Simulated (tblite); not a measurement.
# C4H2F4: molecular dynamics (part 1 of 2)

- system: C4H2F4
- method: GFN2-xTB Langevin dynamics, gas phase (tblite 0.8.0)

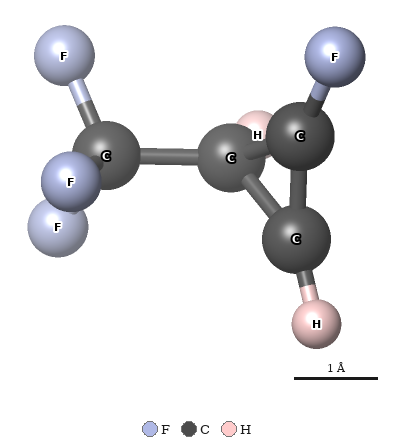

*The input geometry (ball-and-stick view, seen at a tilt).*

Bond lengths as drawn: C–C 1.29 to 1.52 Å, C–F 1.30 to 1.34 Å and C–H 1.06 to 1.09 Å.

Input:
```
{"job": {"kind": "md", "xc": "GFN2-xTB", "basis": "xTB", "temperature": 400, "steps": 2000, "every": 50}, "charge": 0, "multiplicity": 1}
F     -1.230352     0.473873     2.202209
C     -0.971337    -0.073696     1.048888
C     -1.343654    -0.606544    -0.069729
C      0.156955    -0.519003     0.185560
C      0.973344     0.506675    -0.567703
F      1.423558     0.029548    -1.740371
F      0.273285     1.614559    -0.846247
F      2.059366     0.894182     0.119877
H     -2.075368    -0.911705    -0.773619
H      0.743086    -1.403236     0.418608
```

The first line tells a small driver script what to run in tblite; the rest is the geometry in Å.

Run on 1 CPU thread, shared host.

Launch command:
```bash
OMP_NUM_THREADS=1 python <driver script> task.json out
```

The program's output:
```
t/fs     T/K      E/eV
    0.0   339.0   -773.34967
   25.0   186.9   -773.13749
   50.0   227.5   -773.16089
   75.0   325.6   -773.20853
  100.0   286.1   -773.17955
  125.0   258.7   -773.03485
  150.0   324.7   -773.04924
  175.0   362.0   -772.92459
  200.0   509.3   -772.92652
  225.0   638.7   -772.99755
  250.0   263.1   -772.75666
  275.0   472.1   -773.04367
  300.0   332.2   -772.63689
  325.0   480.4   -772.72641
  350.0   550.1   -772.81717
  375.0   554.3   -772.89443
  400.0   370.5   -772.69264
  425.0   602.4   -772.84307
  450.0   503.2   -772.94065
  475.0   465.9   -772.89685
  500.0   493.5   -773.00274
  525.0   386.8   -772.83202
  550.0   488.5   -772.93609
  575.0   402.9   -772.84718
  600.0   386.4   -772.89501
  625.0   371.9   -772.82577
  650.0   509.3   -773.10796
  675.0   308.3   -773.05440
  700.0   422.7   -772.99674
  725.0   477.2   -772.88564
  750.0   254.9   -772.83310
  775.0   527.2   -772.90576
  800.0   451.0   -772.81829
  825.0   643.8   -773.02110
  850.0   492.4   -772.98367
  875.0   331.6   -772.85444
  900.0   499.2   -773.07586
  925.0   458.2   -772.95213
  950.0   474.0   -772.68793
  975.0   436.0   -772.81148
 1000.0   676.2   -773.18308
```

Trajectory as extended XYZ (Å, eV, eV/Å), 41 frames, from step=0 to step=40:
```
10
Properties=species:S:1:pos:R:3:forces:R:3 step=0 time_fs=0.0 energy=-773.34967 temperature=339.0
F    -1.2304    0.4739    2.2022    0.0027   0.0000  -0.0022
C    -0.9713   -0.0737    1.0489   -0.0006  -0.0059  -0.0003
C    -1.3437   -0.6065   -0.0697    0.0038   0.0074  -0.0022
C     0.1570   -0.5190    0.1856   -0.0013  -0.0023   0.0002
C     0.9733    0.5067   -0.5677    0.0018  -0.0002   0.0023
F     1.4236    0.0295   -1.7404   -0.0042  -0.0009   0.0031
F     0.2733    1.6146   -0.8462   -0.0002   0.0018  -0.0016
F     2.0594    0.8942    0.1199   -0.0021   0.0003  -0.0014
H    -2.0754   -0.9117   -0.7736    0.0006  -0.0012   0.0002
H     0.7431   -1.4032    0.4186   -0.0004   0.0011   0.0020
10
Properties=species:S:1:pos:R:3:forces:R:3 step=1 time_fs=25.0 energy=-773.13749 temperature=186.9
F    -1.1991    0.4341    2.2351   -0.2097  -0.1445  -0.5129
C    -1.0239   -0.0693    1.0336    0.6846   0.0683   0.1052
C    -1.3448   -0.4786   -0.1546   -1.2508  -0.5347  -0.0088
C     0.1299   -0.5488    0.1973    0.1998   0.2697  -0.1315
C     0.9550    0.5038   -0.5628    0.0668  -1.6674   0.7146
F     1.4316    0.0121   -1.7002    0.3322  -0.5326  -0.7861
F     0.1807    1.4979   -0.9269   -0.0488   1.2496   0.2317
F     2.0509    0.8641    0.1216   -0.2421   0.6940   0.1248
H    -2.1448   -0.6913   -0.8708    0.9144   0.1558   0.5804
H     0.6993   -1.4620    0.4449   -0.4463   0.4418  -0.3173
10
Properties=species:S:1:pos:R:3:forces:R:3 step=2 time_fs=50.0 energy=-773.16089 temperature=227.5
F    -1.2204    0.3398    2.2400   -0.0758   0.3610   0.8211
C    -1.0015   -0.0509    1.0352   -0.4466  -0.5238  -0.5768
C    -1.4717   -0.4124   -0.1208    1.6148  -0.0011   1.2065
C     0.0485   -0.6006    0.1679    0.3223  -0.2425  -0.7019
C     0.9191    0.4170   -0.5859    0.1464  -0.5019   1.1003
F     1.4089   -0.1371   -1.6852    0.3214   0.0108  -0.4529
F     0.2221    1.4863   -0.9063   -0.7996   0.6138  -0.6858
F     1.9502    0.9503    0.1068    0.2533  -0.6289   0.1353
H    -2.1588   -0.4322   -0.8864   -0.8718  -0.1211  -0.8170
H     0.5170   -1.6145    0.2675   -0.4646   1.0337  -0.0288
10
Properties=species:S:1:pos:R:3:forces:R:3 step=3 time_fs=75.0 energy=-773.20853 temperature=325.6
F    -1.2902    0.2728    2.2679   -0.0992   0.1745   0.3336
C    -1.1362   -0.0576    1.0250   -0.1777   0.1177   0.3530
C    -1.5892   -0.3253   -0.1518   -1.0244  -0.1736  -0.7980
C    -0.1125   -0.4998    0.0702    1.1549   0.3619  -0.1926
C     0.8275    0.4893   -0.6276    0.3384  -0.7096   0.7725
F     1.3984   -0.1880   -1.6412   -0.1470   0.6038  -0.3966
F     0.1327    1.5472   -1.0465    0.5893   0.0365  -0.2782
F     1.9031    0.9242    0.1093   -1.0364  -0.0775  -0.3258
H    -2.3534   -0.4129   -0.9052    0.3316   0.0828   0.4573
H     0.3601   -1.4639    0.1245    0.0707  -0.4167   0.0748
10
Properties=species:S:1:pos:R:3:forces:R:3 step=4 time_fs=100.0 energy=-773.17955 temperature=286.1
F    -1.3032    0.2567    2.2955   -0.0384   0.0807  -0.1920
C    -1.1894   -0.0331    1.0257    0.2339  -0.1066   0.0973
C    -1.6878   -0.2634   -0.1466    0.7993  -0.1448   0.3731
C    -0.1686   -0.4973    0.0468   -0.4318   1.1896  -0.4896
C     0.8133    0.4646   -0.6271   -0.6145  -0.4003  -1.3017
F     1.4080   -0.1098   -1.7037    0.0456  -0.5842   0.2139
F     0.1798    1.5028   -1.2337    0.2421   0.2347   1.0569
F     1.8243    0.8367    0.1387   -0.1430   0.6218   0.3064
H    -2.4764   -0.3104   -0.8396   -0.2227   0.0125  -0.2317
H     0.2687   -1.4630    0.0543    0.1295  -0.9035   0.1673
10
Properties=species:S:1:pos:R:3:forces:R:3 step=5 time_fs=125.0 energy=-773.03485 temperature=258.7
F    -1.2989    0.2719    2.2917    0.3196   0.0532  -1.0140
C    -1.1539    0.0353    0.9903    0.4693  -0.1859   0.8817
C    -1.7276   -0.2519   -0.1259    0.2215  -0.1473  -1.0478
C    -0.1760   -0.4977   -0.0403   -1.2705   0.0051   0.3428
C     0.7986    0.4306   -0.7624   -0.0057  -1.3504   1.0290
F     1.4161   -0.2482   -1.7825   -0.0454   0.7170   1.0016
F     0.2888    1.5159   -1.2481   -0.9939   1.0359  -1.0680
F     1.6594    0.8966    0.1648    0.9952  -0.4188  -0.3018
H    -2.5773   -0.1990   -0.8034    0.7532  -0.2009   0.5175
H     0.2672   -1.4995    0.1114   -0.4434   0.4921  -0.3410
10
Properties=species:S:1:pos:R:3:forces:R:3 step=6 time_fs=150.0 energy=-773.04924 temperature=324.7
F    -1.2531    0.3328    2.2467    0.0408   0.0977  -0.0153
C    -1.1764   -0.0023    0.9928    0.2112  -0.4874  -1.5950
C    -1.7184   -0.1928   -0.1865    2.4782  -0.1550   2.3096
C    -0.2070   -0.5159   -0.0596   -1.0118   1.2992   0.2000
C     0.7826    0.4434   -0.7614    0.1735  -0.4957   1.8714
F     1.4719   -0.2890   -1.5953    0.4177  -0.3588  -1.7191
F     0.2846    1.5404   -1.3432    0.0800  -0.6142   0.1692
F     1.7655    0.8544    0.1071   -0.6523   0.3955   0.0440
H    -2.5256   -0.3981   -0.7613   -1.6244  -0.1072  -1.2740
H     0.1733   -1.5428   -0.0421   -0.1129   0.4259   0.0092
10
Properties=species:S:1:pos:R:3:forces:R:3 step=7 time_fs=175.0 energy=-772.92459 temperature=362.0
F    -1.2368    0.3537    2.2004   -0.0845   0.5332   2.4645
C    -1.1777   -0.0224    1.0032    1.0249  -0.2943  -0.0792
C    -1.6911   -0.2279   -0.1369   -2.5322   1.5046  -3.1865
C    -0.2137   -0.4959   -0.0159    1.0878  -0.6340  -0.3545
C     0.8768    0.3892   -0.6455   -0.2751  -0.4519  -0.7218
F     1.5049   -0.3238   -1.6276    0.0494   0.1066   0.6803
F     0.3034    1.3882   -1.3084   -0.1573   0.8146  -0.0326
F     1.8429    0.9281    0.1306   -0.7027  -0.5434  -0.1636
H    -2.4984    0.0949   -0.8408    1.1492  -0.8568   0.9071
H     0.0339   -1.5379   -0.1751    0.4405  -0.1786   0.4864
10
Properties=species:S:1:pos:R:3:forces:R:3 step=8 time_fs=200.0 energy=-772.92652 temperature=509.3
F    -1.2350    0.3623    2.2881    0.1028   0.3965   0.5925
C    -1.0870    0.0643    1.0454   -0.8328  -0.3710  -2.4558
C    -1.6169   -0.1975   -0.1314    1.2231   0.0353   2.1687
C    -0.1604   -0.5559    0.0203   -0.2769   2.3397   0.9308
C     0.8510    0.3005   -0.6657    0.8418   1.1955  -0.9412
F     1.5225   -0.4005   -1.6346   -0.3544   0.5738   0.8864
F     0.2915    1.3731   -1.2845   -0.3318  -0.6425  -0.2226
F     1.7711    0.9456    0.1041   -0.0513  -1.0809   0.0598
H    -2.3442   -0.3721   -0.8273   -1.3313   0.0482  -0.9424
H     0.1487   -1.4794    0.3262    1.0108  -2.4946  -0.0763
10
Properties=species:S:1:pos:R:3:forces:R:3 step=9 time_fs=225.0 energy=-772.99755 temperature=638.7
F    -1.0866    0.5037    2.3133    0.3083  -0.1192  -0.5462
C    -0.9788    0.0560    1.0753    0.1207   0.5548   1.7912
C    -1.5896   -0.3189    0.0180   -0.4749  -0.1996  -1.4591
C    -0.0499   -0.5436    0.0908   -0.9728  -1.4798   0.2500
C     0.8321    0.3356   -0.7063    1.1406   0.6954  -0.3068
F     1.5611   -0.3259   -1.6114   -0.2643  -0.0864  -0.1844
F     0.1740    1.3267   -1.4327    1.0347  -0.9473   1.4407
F     1.8047    0.8164    0.1567   -0.8621   0.6552  -0.9052
H    -2.4467   -0.2489   -0.6365    0.5806  -0.3456   0.3439
H     0.4022   -1.5727    0.2789   -0.6109   1.2725  -0.4242
10
Properties=species:S:1:pos:R:3:forces:R:3 step=10 time_fs=250.0 energy=-772.75666 temperature=263.1
F    -0.9411    0.7400    2.3154   -0.0387  -1.4782  -2.1061
C    -0.9668    0.0260    1.1413    0.9948   0.6636   1.2440
C    -1.5839   -0.4091    0.0944   -0.5065  -0.1707  -0.7660
C    -0.0079   -0.6140    0.1248   -2.1543  -1.5936   0.0290
C     0.8803    0.2666   -0.6962    1.0926   0.3771  -0.1046
F     1.6426   -0.2760   -1.6732   -0.3806  -0.7831   0.4051
F     0.2339    1.2249   -1.3168   -1.0802   0.8749  -0.4533
F     1.7839    0.9199    0.0697    0.0345  -0.1728   0.3934
H    -2.5300   -0.6798   -0.4475    1.5993   0.6077   0.7628
H     0.2066   -1.7337    0.0917    0.4393   1.6752   0.5956
10
Properties=species:S:1:pos:R:3:forces:R:3 step=11 time_fs=275.0 energy=-773.04367 temperature=472.1
F    -0.8129    0.8073    2.1888    0.0344   0.1339   0.2616
C    -0.8294    0.1118    1.0938    0.5152  -0.4001   0.2104
C    -1.4722   -0.3866    0.0994    2.9017  -0.2460   1.0826
C     0.1060   -0.6584    0.1885   -2.7444   0.9339  -0.0013
C     0.8936    0.2684   -0.6691    1.0801   0.2725  -0.8043
F     1.6233   -0.3825   -1.6298   -0.4294   0.5725   0.7035
F     0.1916    1.2431   -1.3261    0.3592  -1.0029   0.5852
F     1.7642    0.9330    0.1265    0.1715   0.0059  -0.5403
H    -2.3157   -0.5479   -0.4208   -1.9250  -0.4558  -1.3878
H     0.5133   -1.6301    0.4316    0.0367   0.1860  -0.1096
10
Properties=species:S:1:pos:R:3:forces:R:3 step=12 time_fs=300.0 energy=-772.63689 temperature=332.2
F    -0.6606    0.7956    2.1870   -0.4706   0.1377   0.6190
C    -0.8673    0.0328    1.1688    0.7002  -0.1682  -1.8462
C    -1.4263   -0.3979    0.0825   -1.8056  -0.7445  -1.9141
C     0.0499   -0.5902    0.0712   -0.9554  -0.1295   3.3125
C     0.9295    0.2870   -0.6786   -1.0966  -0.4989  -0.7788
F     1.5170   -0.4979   -1.5732    1.2799   0.1025  -0.9486
F     0.1764    1.1575   -1.3580    0.3484   0.9465  -0.3638
F     1.8151    0.9008    0.0630    0.9190   0.7533   0.0502
H    -2.1648   -0.6683   -0.7445    0.7979   0.6832   2.0506
H     0.5479   -1.4565    0.4253    0.2828  -1.0821  -0.1809
10
Properties=species:S:1:pos:R:3:forces:R:3 step=13 time_fs=325.0 energy=-772.72641 temperature=480.4
F    -0.6652    0.7149    2.1982    0.2691   1.6450   2.5328
C    -0.8927    0.0703    1.1557    2.1580  -1.3764  -1.3274
C    -1.5630   -0.4292    0.2076    2.1986  -0.7197  -0.3505
C    -0.0194   -0.7616    0.1712   -0.8125   2.1849   0.3317
C     0.9118    0.1413   -0.7248   -0.8758  -0.0906  -0.3994
F     1.5844   -0.5660   -1.6474   -0.2189  -0.0841   0.2012
F     0.2718    1.1450   -1.4113   -0.4026  -1.0361   0.2799
F     1.8241    0.8503   -0.0658    0.3763  -0.3978   0.8042
H    -2.5056   -0.5507   -0.1017   -2.3738  -0.6090  -1.4860
H     0.4259   -1.6978    0.5351   -0.3183   0.4838  -0.5865
10
Properties=species:S:1:pos:R:3:forces:R:3 step=14 time_fs=350.0 energy=-772.81717 temperature=550.1
F    -0.7399    0.7238    2.3200   -0.1599  -0.7053  -1.1493
C    -0.8915    0.0900    1.1610    2.4758   0.0454   1.4881
C    -1.5354   -0.4416    0.2093   -2.4441  -0.1788  -2.4274
C    -0.0529   -0.6796    0.0637   -1.2621  -1.4718   0.5362
C     0.8453    0.0827   -0.8528    0.5410  -0.1372   0.6556
F     1.5208   -0.6840   -1.7353   -0.6416   0.2424  -0.0105
F     0.2039    1.0579   -1.5063    0.6405   0.0566   0.0544
F     1.8410    0.5672   -0.0519   -0.1904   0.7274  -0.6396
H    -2.4853   -0.5687   -0.3328    0.9171   0.1422   0.5954
H     0.2124   -1.7802    0.0147    0.1237   1.2790   0.8971
10
Properties=species:S:1:pos:R:3:forces:R:3 step=15 time_fs=375.0 energy=-772.89443 temperature=554.3
F    -0.7527    0.6515    2.2673    0.0881  -0.2300  -0.3429
C    -0.8383    0.0080    1.1270   -2.0776   0.6492  -0.4710
C    -1.6426   -0.3373    0.1360    1.5818  -0.7201  -0.0387
C    -0.1083   -0.7368    0.1244   -1.1700  -1.8506  -0.1390
C     0.7631   -0.0678   -0.8329    1.8247   1.8461  -0.3467
F     1.3578   -0.7936   -1.7764   -0.0543  -0.6077   0.2892
F     0.2426    0.9642   -1.5359   -0.2513  -0.1593   0.5972
F     1.7840    0.4725   -0.0707    0.0542   0.0992  -0.7247
H    -2.3922   -0.5431   -0.6397    0.4433   0.5246   1.3430
H     0.2749   -1.7564    0.3409   -0.4390   0.4485  -0.1665
10
Properties=species:S:1:pos:R:3:forces:R:3 step=16 time_fs=400.0 energy=-772.69264 temperature=370.5
F    -0.6850    0.6311    2.2420   -0.9384  -1.1509  -2.4724
C    -1.0012    0.0195    1.0348    0.0689   0.8256   1.6763
C    -1.7481   -0.3141    0.0097    1.4240   0.3790   1.8739
C    -0.3151   -0.8478    0.0458    0.7317   2.8454  -0.0389
C     0.7755   -0.1248   -0.7495    0.0181   1.6509  -2.2248
F     1.2617   -0.9670   -1.7117    0.0122   0.7853   0.9583
F     0.2625    0.9868   -1.4775    0.0177  -1.6182   0.7235
F     1.8199    0.5210   -0.1395   -0.9283  -1.5851   0.0124
H    -2.7049   -0.2755   -0.3900   -0.6394  -0.1066  -0.7245
H     0.0155   -1.7816    0.3347    0.2334  -2.0253   0.2163
10
Properties=species:S:1:pos:R:3:forces:R:3 step=17 time_fs=425.0 energy=-772.84307 temperature=602.4
F    -0.6864    0.5266    2.2103   -0.0495   0.4023   1.1557
C    -0.9535   -0.0341    1.0886   -0.7280   0.4348  -0.2022
C    -1.6738   -0.1897    0.0229   -1.4057   0.2092  -0.7953
C    -0.2256   -0.7421    0.0589   -1.1595  -1.8893  -0.0809
C     0.7813   -0.0976   -0.7582   -0.2354   0.4367  -1.8764
F     1.3315   -0.9968   -1.6337   -0.7223   0.7249  -0.3077
F     0.1366    0.9639   -1.3665    1.0120  -0.5221  -0.6186
F     1.8214    0.4014   -0.1792    1.2461   0.9116   1.1328
H    -2.6237   -0.0708   -0.5963    1.9477  -0.2719   1.2290
H    -0.0940   -1.8117    0.0555    0.0946  -0.4360   0.3638
10
Properties=species:S:1:pos:R:3:forces:R:3 step=18 time_fs=450.0 energy=-772.94065 temperature=503.2
F    -0.6016    0.4702    2.3135   -0.1475   0.0698   0.4095
C    -0.9131   -0.0101    1.1573    1.2986  -0.7863   0.2151
C    -1.6204   -0.1183    0.1031    0.1254  -0.4999  -0.8812
C    -0.2876   -0.8806    0.0762    0.0979  -0.0225  -0.6342
C     0.7361   -0.1235   -0.8177    1.1056  -1.2447   0.4433
F     1.2938   -0.8788   -1.8177   -0.7124   0.2823   0.6548
F     0.1748    0.9227   -1.3803   -0.2638   0.5232  -0.4436
F     1.8301    0.3600   -0.1524   -0.6808  -0.3057  -0.0019
H    -2.2834    0.1032   -0.6595   -1.1437   0.4151  -0.3003
H    -0.3003   -2.0109   -0.0348    0.3207   1.5686   0.5385
10
Properties=species:S:1:pos:R:3:forces:R:3 step=19 time_fs=475.0 energy=-772.89685 temperature=465.9
F    -0.5808    0.4828    2.3727   -0.0589  -0.5700  -0.9662
C    -0.8612   -0.0601    1.1948    0.3973  -0.1975  -1.2825
C    -1.6407   -0.1369    0.1442   -0.1948  -0.8984   1.1643
C    -0.2963   -0.8586   -0.0269   -0.0154   0.5150   1.3034
C     0.7232   -0.1238   -0.8829    0.7263  -0.8450   1.6031
F     1.2051   -0.8182   -1.9004    0.4959  -0.7353  -0.0154
F     0.2455    0.9446   -1.4304   -0.3832   1.7544  -0.1400
F     1.8015    0.1999   -0.0350   -0.7739  -0.0165  -1.2427
H    -2.6839   -0.1015   -0.1310    0.6644   0.0592  -0.3405
H     0.0006   -1.9357    0.0714   -0.8577   0.9341  -0.0834
10
Properties=species:S:1:pos:R:3:forces:R:3 step=20 time_fs=500.0 energy=-773.00274 temperature=493.5
F    -0.4824    0.4399    2.3289    0.2098   0.1548   0.3467
C    -0.7939   -0.0387    1.1620   -0.7129   1.0569   1.4173
C    -1.7197   -0.2875    0.2989   -0.3248   0.4089  -0.9130
C    -0.2859   -0.8076    0.0604   -0.5257  -0.6507  -0.7634
C     0.6927   -0.1601   -0.8729   -0.7499   1.1605   1.2692
F     1.1124   -0.9320   -1.8159    0.1700  -0.7667  -1.7190
F     0.2944    1.0501   -1.3463   -0.1182  -0.5891  -0.3056
F     1.7501    0.1102   -0.1328    1.6791   0.5627   0.6564
H    -2.6244    0.0250   -0.1984    0.4355  -0.5530   0.3094
H    -0.0039   -1.8206    0.2568   -0.0629  -0.7843  -0.2981
```

Time and hardware: the tblite run behind this (10 atoms in its input) needed 23 s (wall time) on one thread of AMD EPYC, with a peak memory of 0.18 GiB. The machine was shared with other jobs, which can slow a run.
